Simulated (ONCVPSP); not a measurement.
**Pseudopotential generation, with input and output: Xe**

- system: xenon (Xe, Z = 54), core [Kr], reference valence 4d10 5s2 5p6, valence charge 18.
- method: ONCV potential, PBE, fully relativistic, made with ONCVPSP 4.0.1

Input:
```
# ATOM AND REFERENCE CONFIGURATION
# atsym  z   nc   nv     iexc    psfile
  Xe 54.00    8    3        4      upf
#
#   n    l    f
    1    0    2.00
    2    0    2.00
    2    1    6.00
    3    0    2.00
    3    1    6.00
    3    2   10.00
    4    0    2.00
    4    1    6.00
    4    2   10.00
    5    0    2.00
    5    1    6.00
#
# PSEUDOPOTENTIAL AND OPTIMIZATION
# lmax
    2
#
#   l,   rc,      ep,       ncon, nbas, qcut
    0    1.35    0.00    5    8    5.30
    1    1.95    0.00    5    8    3.60
    2    1.45    0.00    4    8   10.10
#
# LOCAL POTENTIAL
# lloc, lpopt,  rc(5),   dvloc0
    4    5    0.85    0.00
#
# VANDERBILT-KLEINMAN-BYLANDER PROJECTORs
# l, nproj, debl
    0    2    3.80
    1    1    2.00
    2    2    1.90
#
# MODEL CORE CHARGE
# icmod, fcfact, rcfact
    3    4.25    1.50
#
# LOG DERIVATIVE ANALYSIS
# epsh1, epsh2, depsh
   -4.00    5.00    0.02
#
# OUTPUT GRID
# rlmax, drl
    6.00    0.01
#
# TEST CONFIGURATIONS
# ncnf
    4
# nvcnf
#   n    l    f
    3
    4    2   10.00
    5    0    2.00
    5    1    5.00
#
    3
    4    2   10.00
    5    0    2.00
    5    1    4.00
#
    3
    4    2   10.00
    5    0    2.00
    5    1    3.00
#
    3
    4    2   10.00
    5    0    2.00
    5    1    5.50
#
```

Hardware: 1 CPU thread, shared host.

Launched with:
```bash
oncvpspr.x < Xe.dat > Xe.out
```

Output (extracts):
```
ONCVPSP  (Optimized Norm-Conservinng Vanderbilt PSeudopotential)
relativistic version 4.0.1

#   n    l    f        energy (Ha)
    1    0    2.00    -1.2622367D+03
    2    0    2.00    -1.9637035D+02
    2    1    6.00    -1.7255268D+02    -1.8448282D+02
    3    0    2.00    -4.0166366D+01
    3    1    6.00    -3.2961511D+01    -3.5227466D+01
    3    2   10.00    -2.3796395D+01    -2.4275243D+01
    4    0    2.00    -7.2484930D+00
    4    1    6.00    -5.0487173D+00    -5.5004627D+00
    4    2   10.00    -2.1500209D+00    -2.2229534D+00
    5    0    2.00    -7.2453048D-01
    5    1    6.00    -2.8864903D-01    -3.3389696D-01

Reference configufation results
  iterations    21
  all-electron total energy (Ha)   -7.45027001D+03

Begin loop to  construct optimized pseudo wave functions
and semi-local pseudopoentials for all angular momenta

   Wellstate for l =  0  n =  7 kap= -1
     eigenvalue =   3.0755
     asymptotic potential =   3.5755
     half-point radius =  3.0883

Calculating optimized projector #   1

 for l=   0

    Fraction of norm inside rc  0.190710
    Optimizing pswf for qcut=   5.29 a_B^-1,  ecut=  14.01 Ha

optimize: ERROR ps0norm > uunorm, code will stop
```

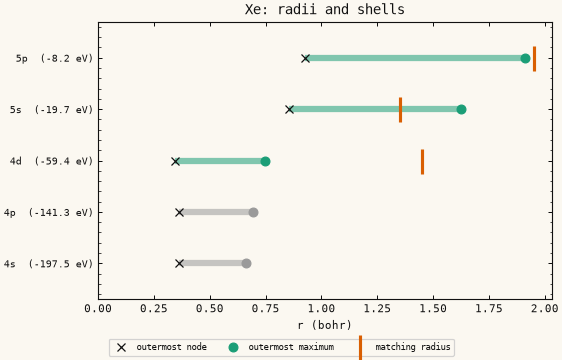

Fig. 1: Outer shells of the all-electron reference atom: each bar runs from the outermost node (or the nucleus) to the outermost maximum of u(r); the tick is the radius chosen for the pseudo-wave. Shells without a tick have no pseudo-wave of their own. Levels, nodes and maxima are from ld1.x, scalar-relativistic.

- Radii against the shells: 4d: 1.45 bohr, outside the maximum; 5s: 1.35 bohr, between node and maximum; 5p: 1.95 bohr, outside the maximum.

Outcome:

- outcome: ended with an error

Diagnosis:

The generator stopped with the message “optimize: ERROR ps0norm > uunorm, code will stop”. In words: the continuity conditions at rc already need more norm inside rc than the all-electron wave has, so norm conservation cannot be met. It was at work on the s channel when it stopped.

The ONCVPSP run behind this lasted 0.37 s of wall time on one thread (processor not recorded).
